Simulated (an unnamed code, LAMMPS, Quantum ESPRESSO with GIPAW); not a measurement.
# Melt-quench, DFT and GIPAW on a model aluminate glass, part 2 of 3

LAMMPS, the unnamed code and Quantum ESPRESSO with GIPAW; PBE.

So far: Making the glass; Relaxing the model.

## (2) Relaxing the model (continued)

Level of this step: DFT, PBE, plane waves, PAW, scalar-relativistic, relaxation; PAW set soft_1 (unnamed code).

Relaxation path:

| step | energy less that of the first step (eV) | largest force component (eV/Å) | pressure (GPa) | volume (Å³) |
| --- | --- | --- | --- | --- |
| 1 | 0.0000 | 2.2589 | 9.19 | 392.75 |
| 2 | -1.1855 | 1.1871 | 5.59 | 399.97 |
| 3 | -1.7616 | 0.8493 | 0.20 | 414.62 |
| 4 | -1.9657 | 0.5900 | 0.05 | 414.72 |
| 5 | -2.0680 | 0.1822 | -0.31 | 419.61 |
| 6 | -2.0919 | 0.1010 | 0.06 | 418.17 |
| 7 | -2.0976 | 0.0253 | -0.01 | 418.09 |
| 8* | -2.1894 | 0.0236 | 0.35 | 418.09 |
| 9 | -2.1963 | 0.1009 | 0.20 | 420.13 |
| 10 | -2.1981 | 0.0857 | -0.06 | 421.78 |
| 11 | -2.2056 | 0.1037 | -0.01 | 421.59 |
| 12 | -2.2102 | 0.1793 | 0.11 | 421.41 |
| 13 | -2.2172 | 0.1398 | 0.10 | 421.25 |
| 14 | -2.2379 | 0.1046 | -0.01 | 422.25 |
| 15 | -2.2397 | 0.0503 | -0.04 | 423.86 |
| 16 | -2.2415 | 0.0303 | 0.01 | 423.40 |
| 17* | -2.2627 | 0.0311 | 0.06 | 423.40 |

Relaxation steps marked * repeat the geometry before them on a plane-wave basis chosen anew for their cell, so energy and pressure can jump there.

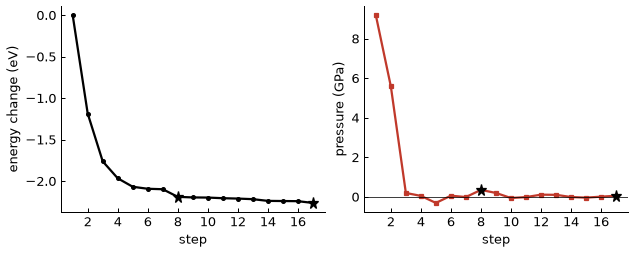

Energy and pressure along the relaxation. Stars mark steps on a basis chosen anew.

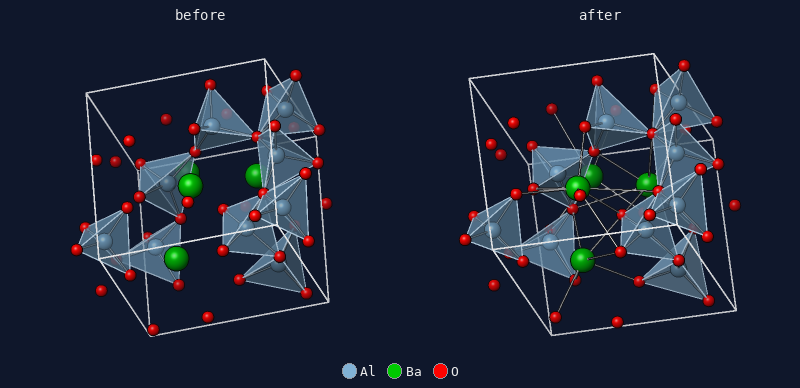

The structure before and after the relaxation, drawn at the same scale. Bonds to atoms that aren't drawn are left out.

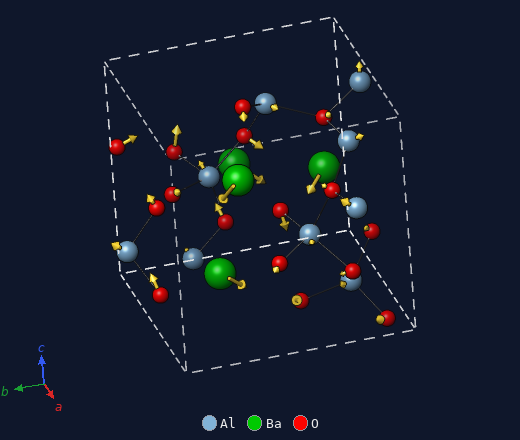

Displacements in the relaxation, exaggerated, measured against the changing cell; the longest in the cell stands for 0.77 Å. Bonds to atoms that aren't drawn are left out. Some periodic images of atoms are drawn too.

| cell as run | before | after | change |
| --- | --- | --- | --- |
| a (Å) | 7.323 | 7.587 | +3.6 % |
| b (Å) | 7.323 | 7.504 | +2.5 % |
| c (Å) | 7.323 | 7.502 | +2.4 % |
| α (°) | 90.00 | 84.69 | -5.9 % |
| β (°) | 90.00 | 94.59 | +5.1 % |
| γ (°) | 90.00 | 93.34 | +3.7 % |
| volume (Å³/atom) | 14.03 | 15.12 | +7.8 % |

The atoms that moved most (Å, as changes of fractional coordinates times the final cell):

| atom | dx | dy | dz | length |
| --- | --- | --- | --- | --- |
| Ba11 | 0.632 | 0.444 | 0.037 | 0.773 |
| Ba9 | -0.254 | 0.182 | -0.479 | 0.572 |
| Ba10 | 0.442 | -0.293 | -0.141 | 0.549 |
| Ba12 | 0.495 | -0.213 | -0.013 | 0.539 |
| O28 | 0.401 | 0.188 | 0.237 | 0.503 |
| O17 | -0.330 | -0.169 | 0.272 | 0.460 |
| O20 | 0.045 | -0.254 | -0.237 | 0.350 |
| O25 | -0.202 | 0.071 | 0.265 | 0.340 |

Final coordinates:

```xyz
28
Lattice="7.5786 -0.2131 -0.2974 -0.2131 7.4933 0.3433 -0.2974 0.3433 7.4883" Properties=species:S:1:pos:R:3 pbc="T T T"
Al    6.5165    6.8332    3.6916
Al    2.0544    3.0784    6.1138
Al    0.5534    7.6289    1.5912
Al    3.8958    5.6605    5.2474
Al    3.0223    2.0504    1.6110
Al    3.1280    0.3560    6.9414
Al    5.9754    1.5903    1.1692
Al    1.9534    0.3148    4.1532
Ba    5.4100    2.4090    4.7845
Ba    7.3420    5.1977    6.6402
Ba    1.0834    4.1856    2.9829
Ba    4.6645    5.1050    1.6590
O     0.1954    7.3292    5.1550
O    -0.3012    6.3475    2.5154
O     2.1056    2.9083    0.3760
O     3.6738    3.1105    2.8002
O     4.0431    6.6449    6.7235
O     2.7218    6.3931    4.1675
O     5.4797    5.5650    4.4049
O     3.4957    4.0182    5.7135
O     5.9801    0.8428    2.8092
O     4.2387    1.1181    0.6360
O     7.0739    0.7410    0.0949
O     0.5572    3.5761    5.3235
O     1.8120    6.8150    0.6249
O     1.7423    1.0885    2.5043
O     2.6260    1.3777    5.5230
O     6.3437    3.3150    1.1389
```

## (3) Field gradients

Nuclei with spin above ½ feel the field gradient, which sets the width and offset of their lines. It is a ground-state property, so one SCF run gives it.

This step: DFT, PBE, plane waves, PAW, scalar-relativistic, field gradients; PAW set soft_1, on the relaxed atoms.

The input, input.yaml:

```yaml
crystal:
  lattice:
    - [7.57858792, -0.21313084, -0.29737705]
    - [-0.21313084, 7.49331111, 0.34326373]
    - [-0.29737705, 0.34326373, 7.48834011]
  atoms:
    - { symbol: Al, position: [0.90470826, 0.91533552, 0.48694358] }
    - { symbol: Al, position: [0.31367133, 0.38257843, 0.81136728] }
[... 20 atom lines left out ...]
    - { symbol: O, position: [0.93862216, 0.12355564, 0.04428641] }
    - { symbol: O, position: [0.11340605, 0.44863998, 0.6948429] }
    - { symbol: O, position: [0.26686738, 0.91467629, 0.05211376] }
    - { symbol: O, position: [0.24700045, 0.13680704, 0.33796163] }
    - { symbol: O, position: [0.38026133, 0.16053293, 0.74529323] }
    - { symbol: O, position: [0.85644931, 0.45919774, 0.16505058] }
  symmetry: { detect: false }
kpoints:
  mp_grid: { grid: [2, 2, 2] }
scf:
  occupations: { method: fixed }
hamiltonian:
  xc: pbe
  pseudopotentials: { kind: paw, frozen_core: stored, paw: { folder: soft_1 } }
output:
  forces: true
  stress: true
  efg: { quadrupole_moments_barn: { Al: 0.1466, Ba: 0.236, O: -0.02558 } }
  write_density: true
  write_potential: true
  elf: true
  volumetric_format: npy
```

Started as:

```
dft run input.yaml --threads 4 --pin off --max-ram 16384MiB --backend cpu --events-out ev --progress --plain --runs-dir out
```

Numbers of over 12 decimals in the logs are rounded to 6 here.

The program printed:

```text
[... set-up, SCF cycles and energies left out ...]
--- PAW observables at the nuclei: V_zz in 10²¹ V/m², potentials from the cell's mean, atoms counted from 1 ---
  atom   1  Al V_zz =    +1.417707   η = 0.8569   by run symmetry: not_imposed   C_q = +5.0254 MHz
            electrostatic potential = -1230.065559 V   contact ρ = none
  atom   2  Al V_zz =    +2.331265   η = 0.5259   by run symmetry: not_imposed   C_q = +8.2638 MHz
            electrostatic potential = -1229.690566 V   contact ρ = none
  atom   3  Al V_zz =    -2.512652   η = 0.6048   by run symmetry: not_imposed   C_q = -8.9068 MHz
            electrostatic potential = -1229.625443 V   contact ρ = none
  atom   4  Al V_zz =    -0.958695   η = 0.2035   by run symmetry: not_imposed   C_q = -3.3984 MHz
            electrostatic potential = -1230.126350 V   contact ρ = none
  atom   5  Al V_zz =    -2.553516   η = 0.2229   by run symmetry: not_imposed   C_q = -9.0516 MHz
            electrostatic potential = -1229.843669 V   contact ρ = none
  atom   6  Al V_zz =    -1.668260   η = 0.6277   by run symmetry: not_imposed   C_q = -5.9136 MHz
            electrostatic potential = -1229.238968 V   contact ρ = none
  atom   7  Al V_zz =    +2.689244   η = 0.5214   by run symmetry: not_imposed   C_q = +9.5328 MHz
            electrostatic potential = -1229.935555 V   contact ρ = none
  atom   8  Al V_zz =    -2.182873   η = 0.3373   by run symmetry: not_imposed   C_q = -7.7378 MHz
            electrostatic potential = -1229.183157 V   contact ρ = none
  atom   9  Ba V_zz =   +16.056485   η = 0.8542   by run symmetry: not_imposed   C_q = +91.6256 MHz
            electrostatic potential = -9622.334356 V   contact ρ = none
  atom  10  Ba V_zz =   +13.269570   η = 0.8243   by run symmetry: not_imposed   C_q = +75.7222 MHz
            electrostatic potential = -9622.419963 V   contact ρ = none
  atom  11  Ba V_zz =    +9.796884   η = 0.9286   by run symmetry: not_imposed   C_q = +55.9055 MHz
            electrostatic potential = -9622.782566 V   contact ρ = none
  atom  12  Ba V_zz =   -13.543795   η = 0.2440   by run symmetry: not_imposed   C_q = -77.2871 MHz
            electrostatic potential = -9622.858350 V   contact ρ = none
  atom  13  O  V_zz =    +2.711081   η = 0.8966   by run symmetry: not_imposed   C_q = -1.6769 MHz
            electrostatic potential = -623.396258 V   contact ρ = none
  atom  14  O  V_zz =    -3.487758   η = 0.8944   by run symmetry: not_imposed   C_q = +2.1573 MHz
            electrostatic potential = -622.989225 V   contact ρ = none
  atom  15  O  V_zz =    -4.280072   η = 0.4198   by run symmetry: not_imposed   C_q = +2.6473 MHz
            electrostatic potential = -623.258107 V   contact ρ = none
  atom  16  O  V_zz =    -2.034116   η = 0.6889   by run symmetry: not_imposed   C_q = +1.2581 MHz
            electrostatic potential = -623.922698 V   contact ρ = none
  atom  17  O  V_zz =    +3.704419   η = 0.4847   by run symmetry: not_imposed   C_q = -2.2913 MHz
            electrostatic potential = -623.054907 V   contact ρ = none
  atom  18  O  V_zz =    +3.010423   η = 0.9592   by run symmetry: not_imposed   C_q = -1.8620 MHz
            electrostatic potential = -623.279841 V   contact ρ = none
  atom  19  O  V_zz =    +3.087555   η = 0.5386   by run symmetry: not_imposed   C_q = -1.9097 MHz
            electrostatic potential = -622.823924 V   contact ρ = none
  atom  20  O  V_zz =    +3.907731   η = 0.7485   by run symmetry: not_imposed   C_q = -2.4170 MHz
            electrostatic potential = -623.458204 V   contact ρ = none
  atom  21  O  V_zz =    +4.313172   η = 0.2741   by run symmetry: not_imposed   C_q = -2.6678 MHz
            electrostatic potential = -623.209909 V   contact ρ = none
  atom  22  O  V_zz =    -5.099098   η = 0.4843   by run symmetry: not_imposed   C_q = +3.1539 MHz
            electrostatic potential = -622.118962 V   contact ρ = none
  atom  23  O  V_zz =    -4.297098   η = 0.6468   by run symmetry: not_imposed   C_q = +2.6578 MHz
            electrostatic potential = -623.802625 V   contact ρ = none
  atom  24  O  V_zz =    +3.350896   η = 0.5705   by run symmetry: not_imposed   C_q = -2.0726 MHz
            electrostatic potential = -623.678327 V   contact ρ = none
  atom  25  O  V_zz =    -3.723704   η = 0.9842   by run symmetry: not_imposed   C_q = +2.3032 MHz
            electrostatic potential = -622.785388 V   contact ρ = none
  atom  26  O  V_zz =    -4.842006   η = 0.4594   by run symmetry: not_imposed   C_q = +2.9949 MHz
            electrostatic potential = -622.057139 V   contact ρ = none
  atom  27  O  V_zz =    -5.363821   η = 0.4647   by run symmetry: not_imposed   C_q = +3.3176 MHz
            electrostatic potential = -621.911370 V   contact ρ = none
  atom  28  O  V_zz =    -3.139612   η = 0.5261   by run symmetry: not_imposed   C_q = +1.9419 MHz
            electrostatic potential = -623.911509 V   contact ρ = none
--- Band table (eV; the first three rows and the last of 8) ---
[...]
```

The job ended after 5.5 s (4 threads of Intel Xeon 6975P-C (Granite Rapids), shared host; peak memory 1.4 GiB; 21 s of CPU time).

The largest coupling is 91.6 MHz, on Ba9 (Ba[7]).

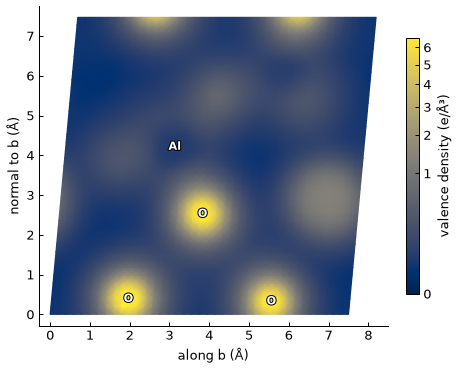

Valence density in the bc plane at fractional x = 0.267, with atoms of Al and O within 0.2 Å of it. It is the smooth field of the valence electrons, not physical close to the nuclei. The map starts off the cell's origin, so that atoms lie inside it. The colour scale is stretched toward low values.

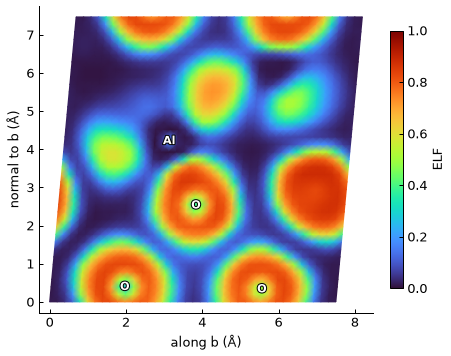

ELF in the bc plane at fractional x = 0.267, with atoms of Al and O within 0.2 Å of it. It is the smooth field of the valence electrons, not physical close to the nuclei. The map starts off the cell's origin, so that atoms lie inside it.

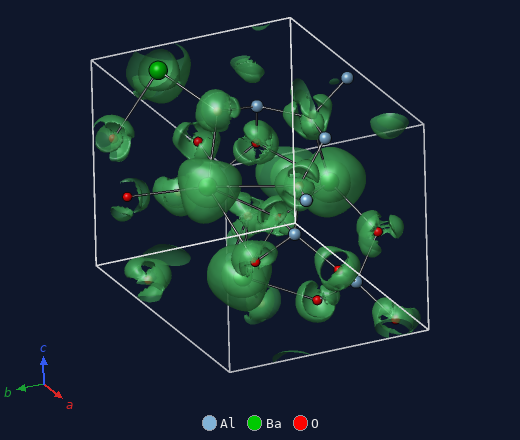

Surface of ELF = 0.82. Bonds to atoms that aren't drawn are left out.

## (4) Ground state in pw.x

The magnetic response is built on the occupied wave functions of its own program, converged tightly since errors pass straight into the currents.

A patched development version of Quantum ESPRESSO. The PAW files were made with ld1.x from the pslibrary 1.0.0 recipes, with GIPAW reconstruction switched on.

The input, scf.in:

```
&control
  calculation = 'scf'
  prefix = 'x'
  outdir = './tmp/'
  pseudo_dir = './'
/
&system
  ibrav = 0
  nat = 28
  ntyp = 3
  ecutwfc = 50
  ecutrho = 330
  nbnd = 80
  nosym = .true.
/
&electrons
  conv_thr = 1.0d-09
  mixing_beta = 0.7
  electron_maxstep = 100
/
ATOMIC_SPECIES
  Al 26.982 Al.pbe-n-kjpaw_psl.1.0.0-gipaw.UPF
  Ba 137.327 Ba.pbe-spn-kjpaw_psl.1.0.0-gipaw.UPF
  O 15.999 O.pbe-n-kjpaw_psl.1.0.0-gipaw.UPF
CELL_PARAMETERS angstrom
  7.57858792 -0.21313084 -0.29737705
  -0.21313084 7.49331111 0.34326373
  -0.29737705 0.34326373 7.48834011
ATOMIC_POSITIONS crystal
  Al 0.90470826 0.91533552 0.48694358
  Al 0.31367133 0.38257843 0.81136728
  Al 0.10819965 1.01336902 0.17033943
  Al 0.56189475 0.73982077 0.68913776
  Al 0.41513325 0.27540795 0.21899718
  Al 0.45026622 0.01706255 0.94406652
  Al 0.80181316 0.22689921 0.17758195
  Al 0.28058513 0.02411863 0.56465355
  Ba 0.74832358 0.31279670 0.65430330
  Ba 1.02311078 0.68168979 0.89612000
  Ba 0.17323744 0.54609324 0.38018236
  Ba 0.64334026 0.68970258 0.21547378
  O 0.07794044 0.95063176 0.64792742
  O -0.00463385 0.83332932 0.29752356
  O 0.29064326 0.39438955 0.04367425
  O 0.51108633 0.41244211 0.37533266
  O 0.59237357 0.86322985 0.88181166
  O 0.40373026 0.84019588 0.53405495
  O 0.76675210 0.73768286 0.58487025
  O 0.50556178 0.51582560 0.75941800
  O 0.80814260 0.11704539 0.40186826
  O 0.56775502 0.16077965 0.10010480
  O 0.93862216 0.12355564 0.04428641
  O 0.11340605 0.44863998 0.69484290
  O 0.26686738 0.91467629 0.05211376
  O 0.24700045 0.13680704 0.33796163
  O 0.38026133 0.16053293 0.74529323
  O 0.85644931 0.45919774 0.16505058
K_POINTS automatic
  2 2 2 1 1 1
```

Started as:

```
mpirun -np 4 pw.x -nk 2 -in scf.in > scf.out
```

The program printed:

```text
[...]
as large as its charge; the limit is 4.5
     Functions over the limit replaced by smooth ones with the moment of the charge, as mend_augmentation asks: 4
     This moves results (see INPUT_PW). Waves and levels in the save fit builds from 8.0dev_s219 on

     bravais-lattice index     =            0
     lattice parameter (alat)  =      14.3381  a.u.
     unit-cell volume          =    2857.2512 (a.u.)^3
     number of atoms/cell      =           28
     number of atomic types    =            3
     number of electrons       =       160.00
     number of Kohn-Sham states=           80
     kinetic-energy cutoff     =      50.0000  Ry
     charge density cutoff     =     330.0000  Ry
     scf convergence threshold =      1.0E-09
     mixing beta               =       0.7000
     number of iterations used =            8  plain     mixing
     Exchange-correlation= SLA-PW-PBX-PBC
                           (   1   4   3   4   0   0   0)
[...]
Al                3.00    26.98200     Al( 1.00)
     Ba               10.00   137.32700     Ba( 1.00)
     O                 6.00    15.99900     O ( 1.00)

     No symmetry found
[...]
number of k points=     4
[...]
Dense  grid:   289189 G-vectors     FFT dimensions: (  90,  81,  81)

     Smooth grid:   136469 G-vectors     FFT dimensions: (  72,  64,  64)

     Check: negative core charge=   -0.000002

     Initial potential from superposition of free atoms

     starting charge     159.9137, renormalised to     160.0000
     Starting wfcs are  116 randomized atomic wfcs

     Self-consistent Calculation

     iteration #  1     ecut=    50.00 Ry     beta= 0.70
     Davidson diagonalization with overlap
     ethr =  1.00E-02,  avg # of iterations =  1.0

     total energy              =   -2724.60349402 Ry
     estimated scf accuracy    <      10.14438922 Ry

     iteration #  2     ecut=    50.00 Ry     beta= 0.70
     Davidson diagonalization with overlap
     ethr =  6.34E-03,  avg # of iterations =  7.0

     total energy              =   -2729.01662227 Ry
     estimated scf accuracy    <      12.10283986 Ry

     iteration #  3     ecut=    50.00 Ry     beta= 0.70
     Davidson diagonalization with overlap
     ethr =  6.34E-03,  avg # of iterations =  2.0

     total energy              =   -2728.05522570 Ry
     estimated scf accuracy    <       2.98143991 Ry

     iteration #  4     ecut=    50.00 Ry     beta= 0.70
     Davidson diagonalization with overlap
     ethr =  1.86E-03,  avg # of iterations =  7.5

     total energy              =   -2732.06864828 Ry
     estimated scf accuracy    <       4.18452377 Ry

     iteration #  5     ecut=    50.00 Ry     beta= 0.70
     Davidson diagonalization with overlap
     ethr =  1.86E-03,  avg # of iterations =  1.0

     total energy              =   -2731.44781913 Ry
     estimated scf accuracy    <       3.87616693 Ry

     iteration #  6     ecut=    50.00 Ry     beta= 0.70
     Davidson diagonalization with overlap
     ethr =  1.86E-03,  avg # of iterations =  1.0

     total energy              =   -2730.02044078 Ry
     estimated scf accuracy    <       2.59036129 Ry

[...]
total energy              =   -2731.00901068 Ry
[...]
iteration # 40     ecut=    50.00 Ry     beta= 0.70
     Davidson diagonalization with overlap
     ethr =  7.11E-12,  avg # of iterations =  1.0

     total energy              =   -2731.00901068 Ry
     estimated scf accuracy    <          7.7E-09 Ry

     iteration # 41     ecut=    50.00 Ry     beta= 0.70
     Davidson diagonalization with overlap
     ethr =  4.83E-12,  avg # of iterations =  2.0

     total energy              =   -2731.00901068 Ry
     estimated scf accuracy    <          2.3E-09 Ry

     iteration # 42     ecut=    50.00 Ry     beta= 0.70
     Davidson diagonalization with overlap
     ethr =  1.44E-12,  avg # of iterations =  4.0

     End of self-consistent calculation
     [one-electron energies left out]

!    total energy              =   -2731.00901068 Ry
     total all-electron energy =    -71382.073333 Ry
     estimated scf accuracy    <          2.0E-10 Ry

     The total energy is the sum of the following terms:
     one-electron contribution =    -223.24129792 Ry
     hartree contribution      =     211.52391629 Ry
     xc contribution           =    -223.84420578 Ry
     ewald contribution        =    -564.86636740 Ry
     one-center paw contrib.   =   -1930.58105586 Ry

     convergence has been achieved in  42 iterations
[...]
JOB DONE.
```

[end of part 2 of 3]

[Banner, clock, file and message-heading lines were taken out of the pw.x and gipaw.x logs.]

[Logs are printed without paths, hosts, clocks, repeated set-up lines and the standing remarks that a program may print on its own settings, such as how far it seeks lower states.]

[Hosts, paths, dates, database ids (printed as entryN), source tags and the programs' standing remarks are cut or masked in the printed files.]

[Where a shifted k mesh is named, it is that of the shielding runs; field gradients and relaxations by the unnamed code can have run on the unshifted mesh.]

[This study's Quantum ESPRESSO runs used a patched development version (8.0dev).]
